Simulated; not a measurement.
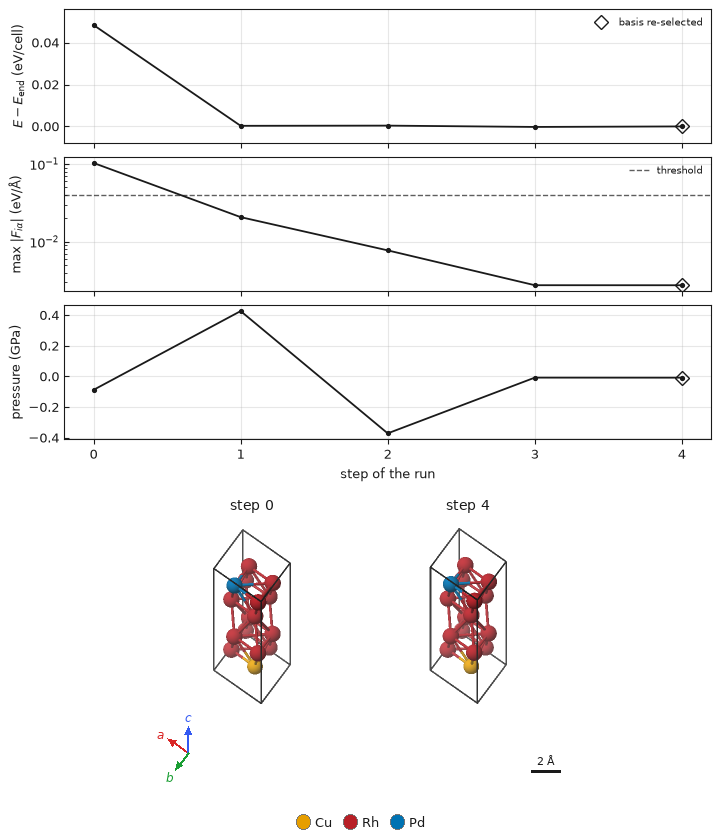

First and last geometry of a relaxation of solid CuPdRh14 (a generated structure, set up in P1) (coarse preliminary run), with the history of the run. A ball-and-stick model of the cell of the calculation, seen from a free direction.

Case: elements placed on the hcp lattice at random, relaxed further on a centred mesh.

Method: DFT PBE, scalar-relativistic, plane waves, PAW.

Input
```yaml
crystal:
  lattice:
    - [2.7418149783, -4.7574276677, 0.0111125308]
    - [2.7491021803, 4.7616349357, -2.32323e-05]
    - [0.0177428775, -0.0102867774, 8.6371468838]
  atoms:
    - { symbol: Cu, position: [0.3340165996, 0.6665364429, 0.1263008241] }
    - { symbol: Rh, position: [0.3361882108, 0.1678751423, 0.1247979627] }
    - { symbol: Rh, position: [0.3351312517, 0.1671798739, 0.6254071268] }
    - { symbol: Rh, position: [0.8347966354, 0.1706347655, 0.1286882979] }
    - { symbol: Rh, position: [0.8339112279, 0.1691426506, 0.6227894366] }
    - { symbol: Rh, position: [0.331968987, 0.6656069944, 0.6224745197] }
    - { symbol: Rh, position: [0.8349289238, 0.6633411538, 0.1287190387] }
    - { symbol: Rh, position: [0.8340703167, 0.6640019018, 0.6228044386] }
    - { symbol: Rh, position: [0.6653409845, 0.3322533285, 0.3746060631] }
    - { symbol: Rh, position: [0.666065655, 0.3325979698, 0.8764960004] }
    - { symbol: Rh, position: [0.16903998, 0.3334371176, 0.3751523945] }
    - { symbol: Rh, position: [0.1659356599, 0.3320447801, 0.8752378008] }
    - { symbol: Rh, position: [0.6681388544, 0.8336787597, 0.3756599694] }
    - { symbol: Rh, position: [0.1690451819, 0.834733769, 0.3751116841] }
    - { symbol: Rh, position: [0.1659613235, 0.8330541367, 0.87524347] }
    - { symbol: Pd, position: [0.6651205178, 0.8321286217, 0.87815188] }
  symmetry: { detect: false }
basis:
  ecutwfc: 420
kpoints:
  mp_grid: { grid: [4, 4, 3] }
hamiltonian:
  xc: pbe
scf:
  occupations: { method: gaussian, width: 0.1 }
  lower_state_search: "off"
output:
  forces: true
  stress: true
  eigenvalues: true
relax:
  adjacent_minimum: "off"
  f_tol: 0.04
  max_steps: 25
  cell: { stress_tol: 0.3 }
```

Command:
```bash
dft run input.yaml --threads 4 --pin off --max-ram 9216MiB --backend cpu --events-out ev --progress --plain --runs-dir out
```

> Did the run converge, and what did it change?

It converged. The largest moves relative to the cell, 0.009 Å, are those of Rh2 and Rh3. Rh3 goes roughly along +c. By element the largest moves are Rh 0.009 Å, Pd 0.007 Å, Cu 0.002 Å. The drawn cell changes as follows: a 5.491 → 5.449 Å (−0.8 %), b 5.498 → 5.456 Å (−0.8 %), c 8.637 → 8.756 Å (+1.4 %); the volume changes by −0.2 %. Some distances before and after: Rh4–Rh7 2.790 → 2.758 Å, Rh10–Rh12 2.746 → 2.718 Å, Rh5–Rh8 2.778 → 2.750 Å, Rh3–Rh11 2.681 → 2.709 Å. The space group stays Cm (No. 8). After 3 accepted moves (4 points after the start) the energy has fallen by 48.4 meV per cell of the calculation. Largest force component: 0.1 eV/Å at the start, 0.0028 eV/Å at the end. Pressure: −0.09 GPa at the start and −0.01 GPa at the end. The SCF was repeated once at an unchanged geometry on a basis and grid sized afresh for the cell, which shifted the energy by 0.2 meV per cell of the calculation at most.

The PBE cell relaxation behind this (16 atoms in its input) took 3.5 min (wall time) on 4 threads of Arm Neoverse V1, with a peak memory of 1.4 GiB. The host was shared, and the program was a development build.
